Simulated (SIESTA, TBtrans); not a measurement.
# Green-function transport: 5 atomic layers of CdS(001), S-terminated, between Ag(100) leads (relaxed at zero bias, lead layers held), part 2 of 3

Aim: how much does the transmission of 5 atomic layers of CdS(001), S-terminated, between Ag(100) leads (relaxed at zero bias, lead layers held) hang on the level of theory, and what does each level cost? The current runs along the third cell vector; the first and last atoms are layers of the leads.

SIESTA 5.4.2 and TBtrans 5.4.2; PBE, numerical atomic orbitals (DZP), PseudoDojo norm-conserving files converted to PSML; other levels are named step by step (the session's first sound run).

So far. Step 2 (Relaxation with the leads held): The path lists 4 of the run's 5 geometries; the energy of the last one is missing from the table. From the first geometry to the last the energy changes by -0.259 eV.

## 3. The electrode

This step: PBE, numerical atomic orbitals (DZP), PseudoDojo norm-conserving files converted to PSML; periodic bulk run (SIESTA 5.4.2).

System of this step: principal layer of the lead. The cell holds 8 atoms: 8 Ag. Its edges and angles: a = 4.150 Å, b = 4.150 Å, c = 8.300 Å, α = 90.0°, β = 90.0°, γ = 90.0°. The structure's axis is c.

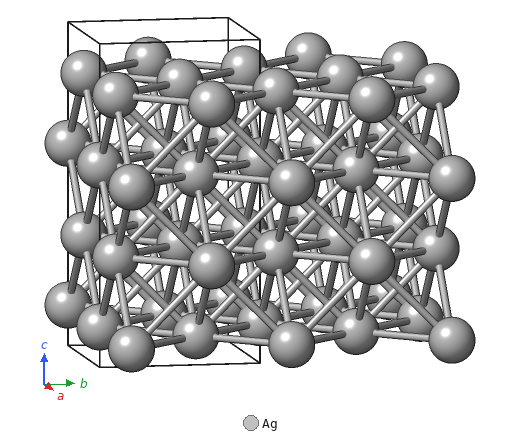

The cell of this step (silver light grey). 2×2×1 cells are drawn. Some periodic images of atoms are drawn too.

First the electrode alone: a periodic run of one principal layer, saved for the self-energies. Its Fermi level is the reference for all that follows.

Input file ELEC.fdf:

```
SystemLabel ELEC
NumberOfAtoms 8
NumberOfSpecies 3
%block ChemicalSpeciesLabel
  1 47 Ag
  2 16 S
  3 48 Cd
%endblock ChemicalSpeciesLabel
LatticeConstant 1.0 Ang
%block LatticeVectors
  4.150000 0.000000 0.000000
  0.000000 4.150000 0.000000
  0.000000 0.000000 8.300000
%endblock LatticeVectors
AtomicCoordinatesFormat Ang
%block AtomicCoordinatesAndAtomicSpecies
  0.000000 0.000000 1.037500 1
  2.075000 2.075000 1.037500 1
  2.075000 0.000000 3.112500 1
  0.000000 2.075000 3.112500 1
  0.000000 0.000000 5.187500 1
  2.075000 2.075000 5.187500 1
  2.075000 0.000000 7.262500 1
  0.000000 2.075000 7.262500 1
%endblock AtomicCoordinatesAndAtomicSpecies
XC.Functional GGA
XC.Authors PBE
PAO.BasisSize DZP
PAO.EnergyShift 0.01 Ry
PAO.SplitNorm 0.15
Mesh.Cutoff 300 Ry
ElectronicTemperature 300 K
Spin non-polarized
MaxSCFIterations 200
SCF.MustConverge true
SCF.DM.Tolerance 0.0001
SCF.H.Tolerance 0.001 eV
SCF.Mixer.Method Pulay
SCF.Mixer.Weight 0.05
SCF.Mixer.History 10
WriteMullikenPop 1
%block kgrid.MonkhorstPack
  6 0 0 0.0
  0 6 0 0.0
  0 0 12 0.0
%endblock kgrid.MonkhorstPack
Diag.ParallelOverK true
TS.HS.Save true
TS.DE.Save true
```

The run is started by

```sh
OMP_NUM_THREADS=1 mpirun -n 4 siesta ELEC.fdf > periodic.lead.out
```

Log:

```text
[set-up: chosen lines alone; mixer, timer, moment and ruler lines and repeats of a warning are left out throughout]
                           *  WELCOME TO SIESTA  *
reinit: Reading from file ELEC.fdf
reinit: System Label: ELEC
Semicore shell(s) with  8 electrons included in the valence for Ag
Semicore shell(s) with  8 electrons included in the valence for Cd
%block PAO.Basis                 # Define Basis set
# WARNING: This information might be incomplete!
Ag                    5                    # Species label, number of l-shells
 n=4   0   1                         # n, l, Nzeta
   2.481
   1.000
 n=5   0   2                         # n, l, Nzeta
   6.899      5.057
   1.000      1.000
 n=4   1   1                         # n, l, Nzeta
   2.799
   1.000
 n=5   1   1                         # n, l, Nzeta
   6.899
   1.000
 n=4   2   2                         # n, l, Nzeta
   4.369      2.859
   1.000      1.000
S                     2                    # Species label, number of l-shells
 n=3   0   2                         # n, l, Nzeta
   4.449      3.085
   1.000      1.000
 n=3   1   2 P   1                   # n, l, Nzeta, Polarization, NzetaPol
   5.501      3.851
   1.000      1.000
Cd                    5                    # Species label, number of l-shells
 n=4   0   1                         # n, l, Nzeta
   2.393
   1.000
 n=5   0   2                         # n, l, Nzeta
   6.588      4.810
   1.000      1.000
 n=4   1   1                         # n, l, Nzeta
   2.689
   1.000
 n=5   1   1                         # n, l, Nzeta
   6.588
   1.000
 n=4   2   2                         # n, l, Nzeta
   3.960      2.575
   1.000      1.000
%endblock PAO.Basis
siesta: System type = bulk
initatomlists: Number of atoms, orbitals, and projectors:      8   152   144
redata: Spin configuration                          = none
redata: Mesh Cutoff                                 =   300.0000 Ry
redata: Max. number of SCF Iter                     =      200
Total number of electrons:   152.000000
siesta: k-grid: Number of k-points = 240
Attempting to read DM from file... Failed...
InitMesh: MESH = 48 x 48 x 90 = 207360
InitMesh: Mesh cutoff (required, used) =   300.000   324.961 Ry
[...]
iscf     Eharris(eV)        E_KS(eV)     FreeEng(eV)     dDmax    Ef(eV) dHmax(eV)
   scf:    1   -33626.765967   -33702.367966   -33702.377704  1.337438 -0.231572 13.179161
   scf:    2   -33720.193649   -33711.501987   -33711.512047  0.179377 -0.526206 11.363731
   scf:    3   -33748.043763   -33737.054961   -33737.061456  0.850529 -1.933627  0.555335
   scf:    4   -33736.408121   -33736.864621   -33736.870431  0.087527 -2.103785  1.002022
   scf:    5   -33737.217442   -33737.090571   -33737.097038  0.108393 -2.141066  0.178286
   scf:    6   -33737.091819   -33737.094392   -33737.100809  0.011917 -2.100508  0.074583
   scf:    7   -33737.095800   -33737.095523   -33737.101974  0.007305 -2.106330  0.007786
mix: Pulay -- inversion failed, > SVD [rank/size] 3 / 6
   scf:    8   -33737.095525   -33737.095524   -33737.101975  0.000057 -2.106058  0.007202
   scf:    9   -33737.095533   -33737.095528   -33737.101979  0.000145 -2.106015  0.005878
   scf:   10   -33737.095534   -33737.095531   -33737.101982  0.000119 -2.105980  0.004802
   scf:   11   -33737.095536   -33737.095534   -33737.101984  0.000097 -2.105953  0.003923
   scf:   12   -33737.095537   -33737.095535   -33737.101985  0.000100 -2.105977  0.003268
   scf:   13   -33737.095541   -33737.095539   -33737.101987  0.000335 -2.105829  0.000022
   scf:   14   -33737.095539   -33737.095539   -33737.101987  0.000000 -2.105829  0.000021
SCF Convergence by DM+H criterion
max |DM_out - DM_in|         :     0.0000002941
max |H_out - H_in|      (eV) :     0.0000211428
SCF cycle converged after 14 iterations
[...]
siesta: E_KS(eV) =           -33737.0955
[...]
Max    0.000479    constrained
[...]
siesta: Final energy (eV):
siesta:  Band Struct. =   -4818.943454
siesta:       Kinetic =   11528.622797
siesta:       Hartree =    7948.866836
siesta:         Edftu =       0.000000
siesta:       Eso     =       0.000000
siesta:    Ext. field =       0.000000
siesta:         Exch. =   -4763.548441
siesta:         Corr. =    -275.729129
siesta:     Bulk bias =       0.000000
siesta:   Exch.-corr. =   -5039.277570
siesta:  Ion-electron =  -28027.602796
siesta:       Ion-ion =  -20147.704806
siesta:       Ekinion =       0.000000
siesta: D3 dispersion =       0.000000
siesta:         Total =  -33737.095539
siesta:         Fermi =      -2.105829
[...]
WARNING: BASIS_ENTHALPY and BASIS_HARRIS_ENTHALPY files are deprecated. They will be removed in future releases.
[...]
Mulliken Atomic Populations:
Atom #   charge [q] valence [e]  Species
     1    -0.000000   19.000000  Ag
     2     0.000000   19.000000  Ag
     3    -0.000000   19.000000  Ag
     4     0.000000   19.000000  Ag
     5    -0.000000   19.000000  Ag
     6     0.000000   19.000000  Ag
     7    -0.000000   19.000000  Ag
     8     0.000000   19.000000  Ag
--------------------
 Total     0.000000
[...]
Job completed
Job completed
```

It took 21 s on 4 MPI ranks of Intel Xeon Platinum 8488C (Sapphire Rapids), shared host; peak memory 0.86 GiB.

This step gave:

```
free energy                                    : -33737.1020 eV
Fermi energy                                   : -2.106 eV
orbitals                                       : 152
largest coupling past the next principal layer : 0 eV
```

SIESTA lists orbital radii in bohr. The longest on the lead's atoms, 6.90 bohr, is 3.65 Å, so two such orbitals overlap up to 7.30 Å; the nearest atoms of layers two apart are 10.58 Å apart. The projectors of the pseudopotentials let the Hamiltonian reach a little farther than the overlap.

The open system couples each principal layer to its neighbours alone. The stored Hamiltonian has no element past the next layer.

## 4. The junction at zero bias, case PBE, DZP, periodic

This step: PBE, numerical atomic orbitals (DZP), PseudoDojo norm-conserving files converted to PSML; periodic run of the junction (SIESTA 5.4.2).

System of this step: 5 atomic layers of CdS(001), S-terminated, between Ag(100) leads as built, then relaxed. The cell holds 31 atoms: 26 Ag, 3 S and 2 Cd. Its edges and angles: a = 4.150 Å, b = 4.150 Å, c = 33.970 Å, α = 90.0°, β = 90.0°, γ = 90.0°. Regions: left electrode layer, 8 atoms (8 Ag); scattering region, 15 atoms (10 Ag, 3 S and 2 Cd); right electrode layer, 8 atoms (8 Ag). The structure's axis is c.

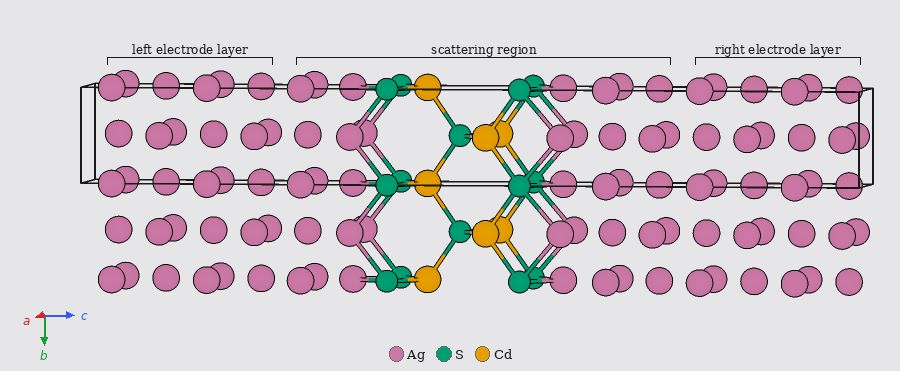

The cell of this step (silver pink, sulfur teal, cadmium orange). 1×2×1 cells are drawn. Some periodic images of atoms are drawn too.

The junction runs as a periodic cell, and its Hamiltonian is saved for the transmission.

Input file DEV.fdf:

```
SystemLabel DEV
NumberOfAtoms 31
NumberOfSpecies 3
%block ChemicalSpeciesLabel
  1 47 Ag
  2 16 S
  3 48 Cd
%endblock ChemicalSpeciesLabel
LatticeConstant 1.0 Ang
%block LatticeVectors
  4.150000 0.000000 0.000000
  0.000000 4.150000 0.000000
  0.000000 0.000000 33.970360
%endblock LatticeVectors
AtomicCoordinatesFormat Ang
%block AtomicCoordinatesAndAtomicSpecies
  0.000000 0.000000 1.037500 1
  2.075000 2.075000 1.037500 1
  2.075000 0.000000 3.112500 1
  0.000000 2.075000 3.112500 1
  0.000000 0.000000 5.187500 1
  2.075000 2.075000 5.187500 1
  2.075000 0.000000 7.262500 1
  0.000000 2.075000 7.262500 1
  -0.000000 -0.000000 9.286349 1
  2.075000 2.075000 9.300176 1
  2.075000 0.000000 11.270315 1
  0.000000 2.075000 11.441017 1
  -0.000000 0.000000 13.052610 2
  2.075000 0.000000 14.529160 3
  2.075000 2.075000 15.948256 2
  0.000000 2.075000 17.363878 3
  0.000000 0.000000 18.842721 2
  2.075000 -0.000000 20.453989 1
  0.000000 2.075000 20.622319 1
  0.000000 0.000000 22.611972 1
  2.075000 2.075000 22.598406 1
  2.075000 0.000000 24.646539 1
  0.000000 2.075000 24.647233 1
  0.000000 0.000000 26.707860 1
  2.075000 2.075000 26.707860 1
  2.075000 0.000000 28.782860 1
  0.000000 2.075000 28.782860 1
  0.000000 0.000000 30.857860 1
  2.075000 2.075000 30.857860 1
  2.075000 0.000000 32.932860 1
  0.000000 2.075000 32.932860 1
%endblock AtomicCoordinatesAndAtomicSpecies
XC.Functional GGA
XC.Authors PBE
PAO.BasisSize DZP
PAO.EnergyShift 0.01 Ry
PAO.SplitNorm 0.15
Mesh.Cutoff 300 Ry
ElectronicTemperature 300 K
Spin non-polarized
MaxSCFIterations 200
SCF.MustConverge true
SCF.DM.Tolerance 0.0001
SCF.H.Tolerance 0.001 eV
SCF.Mixer.Method Pulay
SCF.Mixer.Weight 0.05
SCF.Mixer.History 10
WriteMullikenPop 1
%block kgrid.MonkhorstPack
  6 0 0 0.0
  0 6 0 0.0
  0 0 2 0.0
%endblock kgrid.MonkhorstPack
%block TS.Elecs
  Left
  Right
%endblock TS.Elecs
%block TS.Elec.Left
  HS ELEC.TSHS
  DM-init bulk
  chemical-potential Left
  semi-inf-direction -A3
  electrode-position 1
  bulk true
  Eta 0.0001 eV
  Out-of-core true
  tbt.Out-of-core false
%endblock TS.Elec.Left
%block TS.Elec.Right
  HS ELEC.TSHS
  DM-init bulk
  chemical-potential Right
  semi-inf-direction +A3
  electrode-position end -1
  bulk true
  Eta 0.0001 eV
  Out-of-core true
  tbt.Out-of-core false
%endblock TS.Elec.Right
%block TS.ChemPots
  Left
  Right
%endblock TS.ChemPots
%block TS.ChemPot.Left
  mu V/2
  contour.eq
    begin
      C-Left
      T-Left
    end
%endblock TS.ChemPot.Left
%block TS.Contour.C-Left
  part circle
  from -130.0 eV + V/2 to -10 kT + V/2
  points 40
  method g-legendre
%endblock TS.Contour.C-Left
%block TS.Contour.T-Left
  part tail
  from prev to inf
  points 10
  method g-fermi
%endblock TS.Contour.T-Left
%block TS.ChemPot.Right
  mu -V/2
  contour.eq
    begin
      C-Right
      T-Right
    end
%endblock TS.ChemPot.Right
%block TS.Contour.C-Right
  part circle
  from -130.0 eV - V/2 to -10 kT - V/2
  points 40
  method g-legendre
%endblock TS.Contour.C-Right
%block TS.Contour.T-Right
  part tail
  from prev to inf
  points 10
  method g-fermi
%endblock TS.Contour.T-Right
TS.Elecs.Neglect.Principal true
TS.Contours.Eq.Pole 2.5 eV
%block TS.Contours.nEq
  neq
%endblock TS.Contours.nEq
%block TS.Contour.nEq.neq
  part line
  from -|V|/2 - 5 kT to |V|/2 + 5 kT
  delta 0.02 eV
  method mid-rule
%endblock TS.Contour.nEq.neq
Diag.ParallelOverK true
SaveElectrostaticPotential true
DM.UseSaveDM true
SolutionMethod diagon
TS.HS.Save true
```

The run is started by

```sh
OMP_NUM_THREADS=1 mpirun -n 4 siesta DEV.fdf > periodic.scf0.out
```

Log:

```text
[set-up: chosen lines alone; mixer, timer, moment and ruler lines and repeats of a warning are left out throughout]
                           *  WELCOME TO SIESTA  *
reinit: Reading from file DEV.fdf
reinit: System Label: DEV
Semicore shell(s) with  8 electrons included in the valence for Ag
Semicore shell(s) with  8 electrons included in the valence for Cd
# WARNING: This information might be incomplete!
siesta: System type = bulk
initatomlists: Number of atoms, orbitals, and projectors:     31   571   558
redata: Spin configuration                          = none
redata: Mesh Cutoff                                 =   300.0000 Ry
redata: Max. number of SCF Iter                     =      200
Total number of electrons:   552.000000
siesta: k-grid: Number of k-points = 46
Attempting to read DM from file... Failed...
InitMesh: MESH = 48 x 48 x 360 = 829440
InitMesh: Mesh cutoff (required, used) =   300.000   310.389 Ry
[...]
iscf     Eharris(eV)        E_KS(eV)     FreeEng(eV)     dDmax    Ef(eV) dHmax(eV)
   scf:    1  -119504.067383  -119900.190106  -119900.213795  1.541759 -0.448112 53.547149
   scf:    2  -118410.332579  -119535.301061  -119535.335183  0.629897 -0.955050126.281706
   scf:    3  -119918.118707  -119997.841145  -119997.866116  0.481947 -0.934394 26.061976
   scf:    4  -120058.720791  -120031.324494  -120031.340474  0.204711 -1.270526 16.968212
   scf:    5  -120040.432260  -120039.506920  -120039.520333  0.080122 -1.393436 18.848622
   scf:    6  -120103.076805  -120077.936956  -120077.950855  0.370546 -1.958449 10.038170
   scf:    7  -120088.040209  -120085.603520  -120085.617475  0.248392 -2.262484  5.892656
   scf:    8  -120086.577671  -120086.206493  -120086.220511  0.020786 -2.245858  2.447060
   scf:    9  -120085.814184  -120086.277923  -120086.291605  0.031777 -2.211325  2.679814
   scf:   10  -120086.468809  -120086.397586  -120086.411429  0.008262 -2.236571  1.282942
   scf:   11  -120086.249275  -120086.380650  -120086.395321  0.018140 -2.285681  0.756183
   scf:   12  -120086.468596  -120086.434164  -120086.448459  0.015994 -2.283243  0.557039
   scf:   13  -120086.430591  -120086.443746  -120086.457646  0.015962 -2.284162  0.480026
   scf:   14  -120086.446337  -120086.448053  -120086.461953  0.007031 -2.301200  0.262562
   scf:   15  -120086.452249  -120086.450905  -120086.464863  0.003062 -2.310728  0.078451
   scf:   16  -120086.451122  -120086.451095  -120086.465055  0.000476 -2.312382  0.028298
   scf:   17  -120086.451258  -120086.451182  -120086.465131  0.000988 -2.313637  0.032012
   scf:   18  -120086.451353  -120086.451276  -120086.465207  0.001257 -2.315803  0.016118
   scf:   19  -120086.451307  -120086.451292  -120086.465220  0.000352 -2.316598  0.008224
   scf:   20  -120086.451319  -120086.451307  -120086.465229  0.000412 -2.317360  0.003762
   scf:   21  -120086.451313  -120086.451310  -120086.465231  0.000254 -2.317887  0.002584
   scf:   22  -120086.451311  -120086.451311  -120086.465231  0.000057 -2.317940  0.001694
   scf:   23  -120086.451311  -120086.451311  -120086.465231  0.000026 -2.318001  0.001275
   scf:   24  -120086.451312  -120086.451311  -120086.465232  0.000036 -2.318026  0.000832
SCF Convergence by DM+H criterion
max |DM_out - DM_in|         :     0.0000359574
max |H_out - H_in|      (eV) :     0.0008317445
SCF cycle converged after 24 iterations
[...]
siesta: E_KS(eV) =          -120086.4513
[...]
Max    0.126732    constrained
[...]
siesta: Final energy (eV):
siesta:  Band Struct. =  -17380.761579
siesta:       Kinetic =   41156.041947
siesta:       Hartree =   76921.322127
siesta:         Edftu =       0.000000
siesta:       Eso     =       0.000000
siesta:    Ext. field =       0.000000
siesta:         Exch. =  -16969.056752
siesta:         Corr. =    -990.385515
siesta:     Bulk bias =       0.000000
siesta:   Exch.-corr. =  -17959.442267
siesta:  Ion-electron = -197270.846019
siesta:       Ion-ion =  -22933.527099
siesta:       Ekinion =       0.000000
siesta: D3 dispersion =       0.000000
siesta:         Total = -120086.451311
siesta:         Fermi =      -2.318026
siesta: Atomic forces (eV/Ang):
siesta:      1    0.000000   -0.000000    0.047058
siesta:      2    0.000000    0.000000    0.033190
siesta:      3    0.000000   -0.000000   -0.026636
siesta:      4   -0.000000    0.000000   -0.021720
siesta:      5   -0.000000    0.000000    0.040849
siesta:      6    0.000000    0.000000   -0.016667
siesta:      7   -0.000000    0.000000   -0.120071
siesta:      8   -0.000000    0.000000   -0.126732
siesta:      9    0.000000   -0.000000    0.082315
siesta:     10   -0.000000   -0.000000    0.007614
siesta:     11    0.000000   -0.000000   -0.023700
siesta:     12    0.000000    0.000000    0.063801
siesta:     13    0.000000   -0.000000   -0.110800
siesta:     14   -0.000000    0.000000   -0.036013
siesta:     15   -0.000000   -0.000000   -0.011132
siesta:     16    0.000000    0.000000    0.051211
siesta:     17    0.000000   -0.000000    0.107892
siesta:     18   -0.000000    0.000000   -0.054949
siesta:     19    0.000000    0.000000    0.040070
siesta:     20    0.000000    0.000000   -0.068990
siesta:     21   -0.000000    0.000000    0.000768
siesta:     22   -0.000000   -0.000000    0.076140
siesta:     23    0.000000   -0.000000    0.066765
siesta:     24   -0.000000   -0.000000   -0.008656
siesta:     25   -0.000000    0.000000    0.049331
siesta:     26    0.000000    0.000000    0.025434
siesta:     27    0.000000   -0.000000    0.030153
siesta:     28    0.000000   -0.000000   -0.046720
siesta:     29    0.000000    0.000000   -0.032837
siesta:     30    0.000000   -0.000000    0.001617
siesta:     31   -0.000000    0.000000   -0.003767
siesta: ----------------------------------------
siesta:    Tot    0.000000   -0.000000    0.014820
[...]
WARNING: BASIS_ENTHALPY and BASIS_HARRIS_ENTHALPY files are deprecated. They will be removed in future releases.
[...]
Mulliken Atomic Populations:
Atom #   charge [q] valence [e]  Species
     1    -0.001392   19.001392  Ag
     2     0.000811   18.999189  Ag
     3    -0.000919   19.000919  Ag
     4    -0.000619   19.000619  Ag
     5     0.002980   18.997020  Ag
     6     0.004119   18.995881  Ag
     7    -0.000758   19.000758  Ag
     8    -0.006349   19.006349  Ag
     9    -0.050154   19.050154  Ag
    10    -0.051891   19.051891  Ag
    11    -0.015316   19.015316  Ag
    12     0.075627   18.924373  Ag
    13    -0.156634    6.156634  S
    14     0.335094   19.664906  Cd
    15    -0.270523    6.270523  S
    16     0.335361   19.664639  Cd
    17    -0.156815    6.156815  S
    18     0.074651   18.925349  Ag
    19    -0.015839   19.015839  Ag
    20    -0.047961   19.047961  Ag
    21    -0.049889   19.049889  Ag
    22    -0.006977   19.006977  Ag
    23    -0.001321   19.001321  Ag
    24     0.001602   18.998398  Ag
    25     0.002719   18.997281  Ag
    26     0.000135   18.999865  Ag
    27    -0.000126   19.000126  Ag
    28    -0.001366   19.001366  Ag
    29     0.000854   18.999146  Ag
    30     0.000449   18.999551  Ag
    31     0.000447   18.999553  Ag
--------------------
 Total    -0.000000
[...]
Job completed
Job completed
```

Run time: 2.8 min. Hardware: 4 MPI ranks; peak memory 1.3 GiB.

This step gave:

- free energy: -120086.4652 eV
- Fermi energy: -2.318 eV
- orbitals: 571
- lead step: -0.02251 eV

This run is periodic; the leads' self-energies come in only at the next step. Counted from each run's Fermi level, the end layer's on-site energies lie 0.023 eV from those of the bulk electrode, a small step on average.

(Part 2 of 3 ends here.)

[Logs are printed without paths, hosts, clocks, repeated set-up lines and the standing remarks that a program may print on its own settings, such as how far it seeks lower states.]

[Hosts, paths, dates, database ids (printed as entryN), source tags and the programs' standing remarks are cut or masked in the printed files.]

[The hand estimate by Mott's formula is printed only where it lies within 25 % of the full integral.]
